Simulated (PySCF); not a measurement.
# BGeH9Si2: core binding energies at several levels of theory

Aim: compute the core binding energies of BGeH9Si2 (`B[Si@H]([SiH3])[GeH3]`) at several levels, and see how far they spread and what each costs.

The runs use PySCF 2.14.0, with density-fitted response routines of our own; the level of theory stands in each step. All values are computed, except where a source is named. Atoms are numbered from 0 throughout.

## 1. The starting structure

13 atoms, charge 0, multiplicity 1; geometry from: GFN2-xTB. The atoms were then displaced at random by about 0.01 Å, so the start is not that level's minimum.

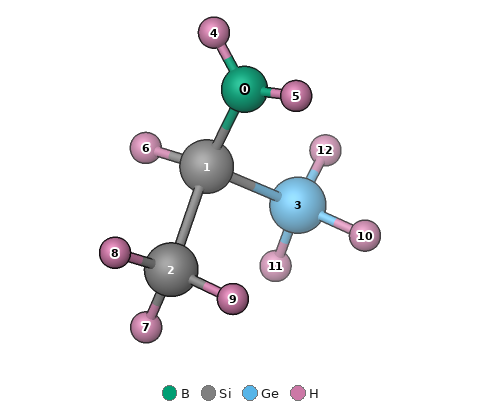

The starting geometry (boron teal, silicon grey, germanium blue, hydrogen pink), atoms numbered.

## 2. Geometry optimisation at PBE0-D3(BJ)/def2-SVP

What the job is given:

```
{"job": {"xc": "PBE0", "basis": "def2-SVP", "d3": "d3bj", "grid": 1, "shake": 0.01, "kind": "geom"}, "charge": 0, "multiplicity": 1}
B     -0.221780     1.990650     0.984980
Si    -0.105240     0.594280    -0.332990
Si    -1.824530    -1.002890    -0.218090
Ge     1.957180    -0.596760    -0.040440
H     -0.422730     3.128900     0.678830
H     -0.167450     1.775260     2.121470
H     -0.019790     1.027140    -1.746720
H     -1.643730    -2.066180    -1.202350
H     -3.125900    -0.393860    -0.403680
H     -1.848030    -1.647030     1.116570
H      2.077580    -1.291660     1.300650
H      2.168140    -1.725530    -0.998660
H      3.182100     0.190810    -0.148500
```

The run is started by

```
$ OMP_NUM_THREADS=1 python probes_run.py task.json out
```

This one command runs all jobs of the session in turn.

What it wrote:

```text
step   0  E = -2685.18816634  max force = 0.025103
step   1  E = -2685.19831592  max force = 0.012799
step   2  E = -2685.19942815  max force = 0.003224
step   3  E = -2685.19951640  max force = 0.000538
step   4  E = -2685.19953518  max force = 0.000397
step   5  E = -2685.19954559  max force = 0.000471
step   6  E = -2685.19955196  max force = 0.000321
optimisation converged
```

Run time: 51 s. Hardware: 1 thread of Arm Neoverse V1, shared host; peak memory 0.54 GiB.

Along the way:

| step | energy from step 0 (eV) | largest force component (eV/Å) |
| --- | --- | --- |
| 0 | 0.0000 | 1.2908 |
| 1 | -0.2762 | 0.6582 |
| 2 | -0.3064 | 0.1658 |
| 3 | -0.3089 | 0.0277 |
| 4 | -0.3094 | 0.0204 |
| 5 | -0.3096 | 0.0242 |
| 6 | -0.3098 | 0.0165 |

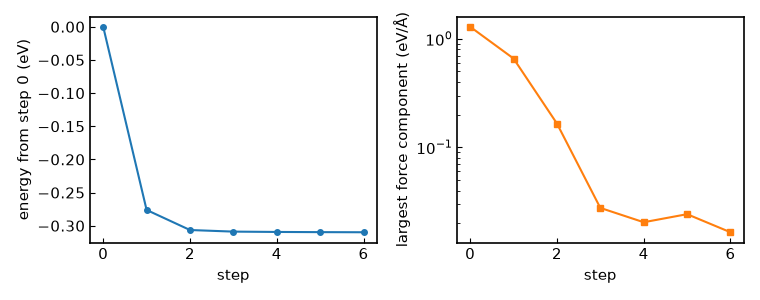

Energy and force, step by step.

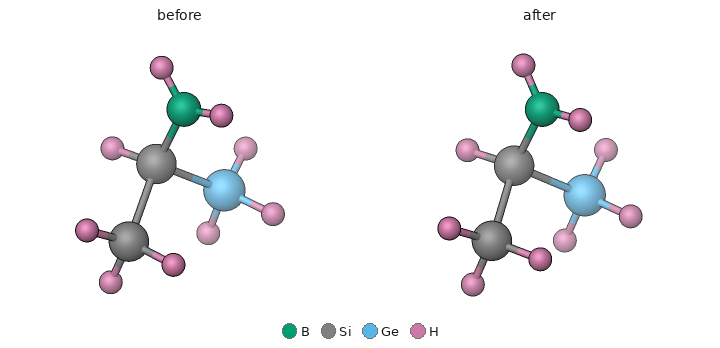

Before and after, at one scale.

Close pairs (by a distance rule), those that changed most:

| bond | before (Å) | after (Å) | change (Å) |
| --- | --- | --- | --- |
| Ge3–H12 | 1.460 | 1.541 | +0.081 |
| B0–Si1 | 1.924 | 1.994 | +0.071 |
| B0–H5 | 1.158 | 1.209 | +0.051 |
| Si2–H8 | 1.449 | 1.496 | +0.047 |
| Ge3–H11 | 1.496 | 1.541 | +0.045 |
| Si2–H7 | 1.460 | 1.496 | +0.035 |
| Ge3–H10 | 1.515 | 1.541 | +0.025 |
| Si1–H6 | 1.481 | 1.498 | +0.017 |

The next job starts from the end point, and lists it.

| at the end point | value |
| --- | --- |
| point group (found at 0.08 Å tolerance) | C1 |
| rotational constants (GHz, main isotopes) | 3.257, 1.332, 1.044 |
| dipole moment (D) | 0.18 |

## 3. X-ray photoelectron lines: SCAN, X2C

What the job is given:

```
{"job": {"kind": "xps"}, "charge": 0, "multiplicity": 1}
B      0.250740     2.012894     0.905436
Si     0.391082     0.571010    -0.465061
Si    -1.361171    -0.962350    -0.134695
Ge     2.379846    -0.692411    -0.042172
H      0.160631     3.184606     0.627573
H      0.256692     1.698844     2.073315
H      0.393986     1.019440    -1.894776
H     -1.247802    -2.088959    -1.111816
H     -2.697800    -0.313349    -0.305830
H     -1.268802    -1.512639     1.252942
H      2.318176    -1.272939     1.383613
H      2.485115    -1.855388    -1.047554
H      3.644477     0.179639    -0.165328
```

With the program's defaults for keys left out, this is: delta-SCF UKS SCAN, pcX-2 on the ionised atom, pcseg-1 elsewhere, spin-free X2C.

What it wrote:

```text
ground state, core basis on atom 0 (B), 153 functions
  cycle   1  E = -2704.21647960  |g| = 1.93e-01
  cycle   2  E = -2704.21723944  |g| = 1.75e-01
  cycle   3  E = -2704.22796470  |g| = 5.20e-02
  cycle   4  E = -2704.22916245  |g| = 9.69e-03
  cycle   5  E = -2704.22920440  |g| = 2.13e-03
  cycle   6  E = -2704.22920606  |g| = 8.44e-04
  cycle   7  E = -2704.22920710  |g| = 2.21e-04
  E(ground) = -2704.42553933 Eh
hole in B 1s of atom 0
  cycle   1  E = -2696.59604345  |g| = 1.15e+00
  cycle   2  E = -2694.75482719  |g| = 1.91e+00
  cycle   3  E = -2696.85997939  |g| = 4.26e-01
  cycle   4  E = -2696.71413009  |g| = 6.03e-01
  cycle   5  E = -2697.03597386  |g| = 8.05e-02
  cycle   6  E = -2697.04014470  |g| = 6.91e-02
  cycle   7  E = -2697.04272522  |g| = 6.18e-02
  cycle   8  E = -2697.04453399  |g| = 5.23e-02
  cycle   9  E = -2697.04650094  |g| = 2.64e-02
  cycle  10  E = -2697.04699663  |g| = 1.18e-02
  cycle  11  E = -2697.04711782  |g| = 2.85e-03
  cycle  12  E = -2697.04712160  |g| = 1.00e-03
  cycle  13  E = -2697.04712559  |g| = 3.24e-04
  E(ion) = -2697.24269021 Eh   <S^2> = 1.2370   hole on atom = 1.000   binding energy = 195.455 eV
ground state, core basis on atom 1 (Si), 164 functions
  cycle   1  E = -2704.33000192  |g| = 2.85e-01
  cycle   2  E = -2704.33001414  |g| = 2.88e-02
  cycle   3  E = -2704.32990985  |g| = 2.63e-02
  cycle   4  E = -2704.33011182  |g| = 7.45e-03
  cycle   5  E = -2704.33013581  |g| = 5.08e-04
  cycle   6  E = -2704.33013431  |g| = 1.40e-04
  E(ground) = -2704.48284610 Eh
hole in Si 1s of atom 1
  cycle   1  E = -2635.41282992  |g| = 4.35e+00
  cycle   2  E = -2635.35272691  |g| = 2.20e+00
  cycle   3  E = -2635.94145786  |g| = 8.46e-01
  cycle   4  E = -2636.42982122  |g| = 3.03e-01
  cycle   5  E = -2636.49892133  |g| = 3.58e-02
  cycle   6  E = -2636.49944950  |g| = 1.39e-02
  cycle   7  E = -2636.49959834  |g| = 6.05e-03
  cycle   8  E = -2636.49962536  |g| = 1.86e-03
  cycle   9  E = -2636.49962813  |g| = 4.06e-04
  E(ion) = -2636.65939675 Eh   <S^2> = 0.7526   hole on atom = 1.000   binding energy = 1845.570 eV
hole in Si 2p of atom 1
  cycle   1  E = -2700.07111303  |g| = 1.24e+00
  cycle   2  E = -2699.77772448  |g| = 1.21e+00
  cycle   3  E = -2700.35935658  |g| = 2.68e-01
  cycle   4  E = -2700.41454134  |g| = 8.23e-02
  cycle   5  E = -2700.41980920  |g| = 7.16e-03
  cycle   6  E = -2700.41982869  |g| = 5.07e-03
  cycle   7  E = -2700.41984858  |g| = 1.24e-03
  cycle   8  E = -2700.41985123  |g| = 4.23e-04
  E(ion) = -2700.58336583 Eh   <S^2> = 0.7522   hole on atom = 1.002   binding energy = 106.110 eV
  2p3/2 = 105.922 eV   2p1/2 = 106.546 eV
ground state, core basis on atom 2 (Si), 164 functions
  cycle   1  E = -2704.33029447  |g| = 2.87e-01
  cycle   2  E = -2704.33036564  |g| = 3.32e-02
  cycle   3  E = -2704.33035444  |g| = 2.38e-02
  cycle   4  E = -2704.33046659  |g| = 5.75e-03
  cycle   5  E = -2704.33048185  |g| = 5.38e-04
  cycle   6  E = -2704.33048038  |g| = 1.65e-04
  E(ground) = -2704.48318284 Eh
hole in Si 1s of atom 2
  cycle   1  E = -2635.40292968  |g| = 4.35e+00
  cycle   2  E = -2635.30044238  |g| = 2.19e+00
  cycle   3  E = -2635.78850045  |g| = 8.94e-01
  cycle   4  E = -2636.36677272  |g| = 3.62e-01
  cycle   5  E = -2636.46991508  |g| = 9.63e-02
  cycle   6  E = -2636.47546654  |g| = 4.09e-02
  cycle   7  E = -2636.47676082  |g| = 1.13e-02
  cycle   8  E = -2636.47686496  |g| = 3.21e-03
  cycle   9  E = -2636.47686900  |g| = 7.29e-04
  cycle  10  E = -2636.47686830  |g| = 3.46e-04
  E(ion) = -2636.63725294 Eh   <S^2> = 0.7526   hole on atom = 1.000   binding energy = 1846.182 eV
hole in Si 2p of atom 2
  cycle   1  E = -2700.06142577  |g| = 1.23e+00
  cycle   2  E = -2699.78980688  |g| = 1.16e+00
  cycle   3  E = -2700.32778705  |g| = 2.79e-01
  cycle   4  E = -2700.39044561  |g| = 9.88e-02
  cycle   5  E = -2700.39799162  |g| = 2.57e-02
  cycle   6  E = -2700.39849005  |g| = 6.67e-03
  cycle   7  E = -2700.39852305  |g| = 3.20e-03
  cycle   8  E = -2700.39853247  |g| = 5.20e-04
  cycle   9  E = -2700.39853104  |g| = 2.70e-04
  E(ion) = -2700.56229738 Eh   <S^2> = 0.7524   hole on atom = 1.002   binding energy = 106.693 eV
  2p3/2 = 106.487 eV   2p1/2 = 107.110 eV
```

Wall time 32 s (1 thread of Arm Neoverse V1, shared host); peak memory 0.56 GiB.

The holes in one table. −ε is the ground-state orbital energy:

| hole | stands for | environment | ΔSCF (eV; 2p as the shell's mean) | −ε (eV) | ⟨S²⟩ |
| --- | --- | --- | --- | --- | --- |
| B1s on B0 | B0 | boron bonded to Si, 2 H | 195.46 (doubtful) | 180.8 | 1.237 |
| Si1s on Si1 | Si1 | silicon bonded to B, Ge, Si, H | 1845.57 | 1793.1 | 0.753 |
| Si2p on Si1 | Si1 | silicon bonded to B, Ge, Si, H | 106.13 | 96.0 | 0.752 |
| Si1s on Si2 | Si2 | silicon bonded to Si, 3 H | 1846.18 | 1793.4 | 0.753 |
| Si2p on Si2 | Si2 | silicon bonded to Si, 3 H | 106.69 | 96.3 | 0.752 |

Doubtful: the ion did not converge, its hole moved, or its ⟨S²⟩ is well above 0.75.

With the spin-orbit splitting: Si1 2p3/2 105.92, 2p1/2 106.55 eV; Si2 2p3/2 106.49, 2p1/2 107.11 eV. The table gives each 2p level as the mean over the whole 2p shell (two parts 2p3/2, one part 2p1/2), which differs a little from the single hole in the log.

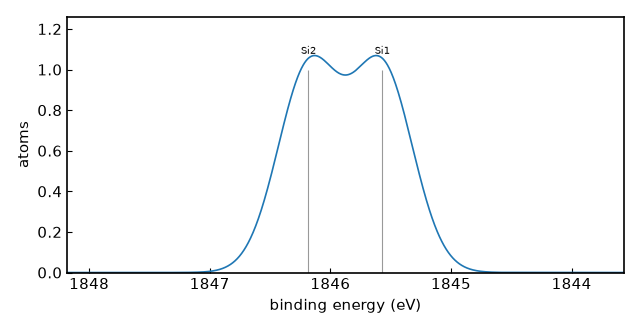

The Si1s photoelectron lines, weighted by the number of atoms. Lines are broadened to a width of 0.60 eV (Gaussian).

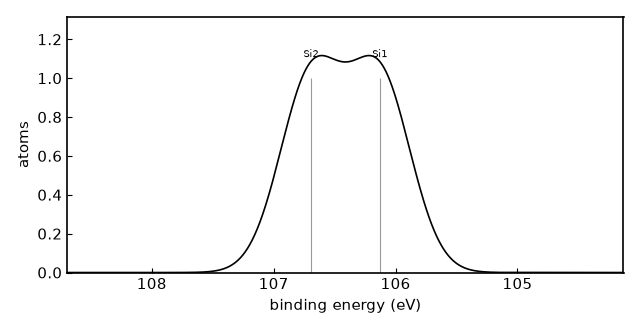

The Si2p photoelectron lines, weighted by the number of atoms. Lines are broadened to a width of 0.60 eV (Gaussian).

## 4. Core holes by ΔSCF: B3LYP, X2C

The job, as its differences from that of step 3:

```diff
@@ -1,2 +1,2 @@
-{"job": {"kind": "xps"}, "charge": 0, "multiplicity": 1}
+{"job": {"kind": "xps", "xc": "B3LYP"}, "charge": 0, "multiplicity": 1}
 B      0.250740     2.012894     0.905436
```

With the program's defaults for keys left out, this is: delta-SCF UKS B3LYP, pcX-2 on the ionised atom, pcseg-1 elsewhere, spin-free X2C.

What it wrote:

```text
ground state, core basis on atom 0 (B), 153 functions
  cycle   1  E = -2704.38281926  |g| = 1.67e-01
  cycle   2  E = -2704.38692070  |g| = 1.17e-01
  cycle   3  E = -2704.39164865  |g| = 3.65e-02
  cycle   4  E = -2704.39219727  |g| = 5.63e-03
  cycle   5  E = -2704.39220913  |g| = 1.38e-03
  cycle   6  E = -2704.39220889  |g| = 3.79e-04
  E(ground) = -2704.39591720 Eh
hole in B 1s of atom 0
  cycle   1  E = -2696.74498142  |g| = 1.15e+00
  cycle   2  E = -2695.13682591  |g| = 1.84e+00
  cycle   3  E = -2697.03572581  |g| = 4.14e-01
  cycle   4  E = -2697.04739878  |g| = 4.21e-01
  cycle   5  E = -2697.18976024  |g| = 3.91e-02
  cycle   6  E = -2697.19125037  |g| = 2.72e-02
  cycle   7  E = -2697.19209962  |g| = 1.57e-02
  cycle   8  E = -2697.19273337  |g| = 1.21e-02
  cycle   9  E = -2697.19327067  |g| = 1.24e-02
  cycle  10  E = -2697.19338102  |g| = 7.92e-03
  cycle  11  E = -2697.19342896  |g| = 1.79e-03
  cycle  12  E = -2697.19343154  |g| = 3.53e-04
  E(ion) = -2697.19718700 Eh   <S^2> = 1.0359   hole on atom = 1.000   binding energy = 195.887 eV
ground state, core basis on atom 1 (Si), 164 functions
  cycle   1  E = -2704.46241256  |g| = 1.61e-01
  cycle   2  E = -2704.46246727  |g| = 2.71e-02
  cycle   3  E = -2704.46248542  |g| = 1.63e-02
  cycle   4  E = -2704.46252843  |g| = 2.75e-03
  cycle   5  E = -2704.46253109  |g| = 1.04e-04
  E(ground) = -2704.46622142 Eh
hole in Si 1s of atom 1
  cycle   1  E = -2635.58405853  |g| = 4.39e+00
  cycle   2  E = -2635.74275272  |g| = 2.10e+00
  cycle   3  E = -2636.36104357  |g| = 7.00e-01
  cycle   4  E = -2636.64659697  |g| = 2.52e-01
  cycle   5  E = -2636.69228431  |g| = 1.57e-02
  cycle   6  E = -2636.69238834  |g| = 6.05e-03
  cycle   7  E = -2636.69241308  |g| = 1.38e-03
  cycle   8  E = -2636.69241377  |g| = 3.22e-04
  E(ion) = -2636.69612322 Eh   <S^2> = 0.7519   hole on atom = 1.000   binding energy = 1844.118 eV
hole in Si 2p of atom 1
  cycle   1  E = -2700.21177872  |g| = 1.23e+00
  cycle   2  E = -2700.08193549  |g| = 1.10e+00
  cycle   3  E = -2700.53852204  |g| = 1.86e-01
  cycle   4  E = -2700.56382682  |g| = 6.05e-02
  cycle   5  E = -2700.56653529  |g| = 4.21e-03
  cycle   6  E = -2700.56654514  |g| = 1.70e-03
  cycle   7  E = -2700.56654696  |g| = 4.48e-04
  E(ion) = -2700.57025727 Eh   <S^2> = 0.7522   hole on atom = 1.002   binding energy = 106.015 eV
  2p3/2 = 105.838 eV   2p1/2 = 106.458 eV
ground state, core basis on atom 2 (Si), 164 functions
  cycle   1  E = -2704.46361444  |g| = 1.63e-01
  cycle   2  E = -2704.46369337  |g| = 3.14e-02
  cycle   3  E = -2704.46372737  |g| = 1.77e-02
  cycle   4  E = -2704.46378302  |g| = 3.20e-03
  cycle   5  E = -2704.46378628  |g| = 2.64e-04
  E(ground) = -2704.46749649 Eh
hole in Si 1s of atom 2
  cycle   1  E = -2635.57404195  |g| = 4.39e+00
  cycle   2  E = -2635.82291558  |g| = 2.04e+00
  cycle   3  E = -2636.40671923  |g| = 6.26e-01
  cycle   4  E = -2636.62743351  |g| = 2.33e-01
  cycle   5  E = -2636.66806063  |g| = 3.58e-02
  cycle   6  E = -2636.66887201  |g| = 1.20e-02
  cycle   7  E = -2636.66898245  |g| = 2.43e-03
  cycle   8  E = -2636.66898981  |g| = 4.45e-04
  E(ion) = -2636.67270695 Eh   <S^2> = 0.7519   hole on atom = 1.000   binding energy = 1844.790 eV
hole in Si 2p of atom 2
  cycle   1  E = -2700.20184100  |g| = 1.22e+00
  cycle   2  E = -2700.14604721  |g| = 1.03e+00
  cycle   3  E = -2700.52201164  |g| = 1.71e-01
  cycle   4  E = -2700.54313252  |g| = 6.33e-02
  cycle   5  E = -2700.54617218  |g| = 1.20e-02
  cycle   6  E = -2700.54627336  |g| = 1.74e-03
  cycle   7  E = -2700.54627794  |g| = 8.86e-04
  cycle   8  E = -2700.54627774  |g| = 1.80e-04
  E(ion) = -2700.55003762 Eh   <S^2> = 0.7530   hole on atom = 1.002   binding energy = 106.599 eV
  2p3/2 = 106.385 eV   2p1/2 = 107.003 eV
```

Wall time 44 s (1 thread of Arm Neoverse V1, shared host); peak memory 0.67 GiB.

The holes in one table. −ε is the ground-state orbital energy:

| hole | stands for | environment | ΔSCF (eV; 2p as the shell's mean) | −ε (eV) | ⟨S²⟩ |
| --- | --- | --- | --- | --- | --- |
| B1s on B0 | B0 | boron bonded to Si, 2 H | 195.89 (doubtful) | 184.4 | 1.036 |
| Si1s on Si1 | Si1 | silicon bonded to B, Ge, Si, H | 1844.12 | 1802.6 | 0.752 |
| Si2p on Si1 | Si1 | silicon bonded to B, Ge, Si, H | 106.04 | 98.6 | 0.752 |
| Si1s on Si2 | Si2 | silicon bonded to Si, 3 H | 1844.79 | 1802.9 | 0.752 |
| Si2p on Si2 | Si2 | silicon bonded to Si, 3 H | 106.59 | 98.9 | 0.753 |

Doubtful: the ion did not converge, its hole moved, or its ⟨S²⟩ is well above 0.75.

With the spin-orbit splitting: Si1 2p3/2 105.84, 2p1/2 106.46 eV; Si2 2p3/2 106.38, 2p1/2 107.00 eV. The table gives each 2p level as the mean over the whole 2p shell (two parts 2p3/2, one part 2p1/2), which differs a little from the single hole in the log.

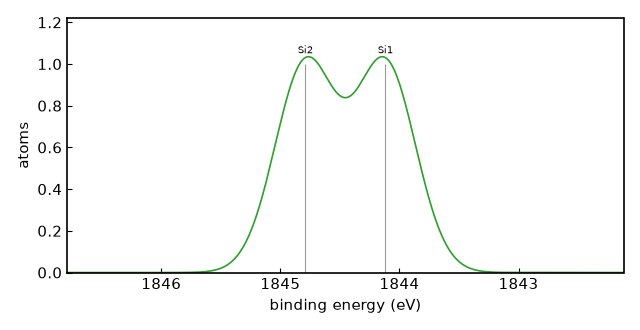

The Si1s photoelectron lines, weighted by the number of atoms. Lines are broadened to a width of 0.60 eV (Gaussian).

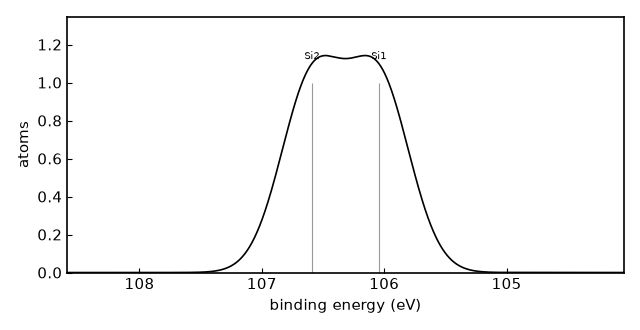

The Si2p photoelectron lines, weighted by the number of atoms. Lines are broadened to a width of 0.60 eV (Gaussian).

(Part 1 of 3 ends here.)
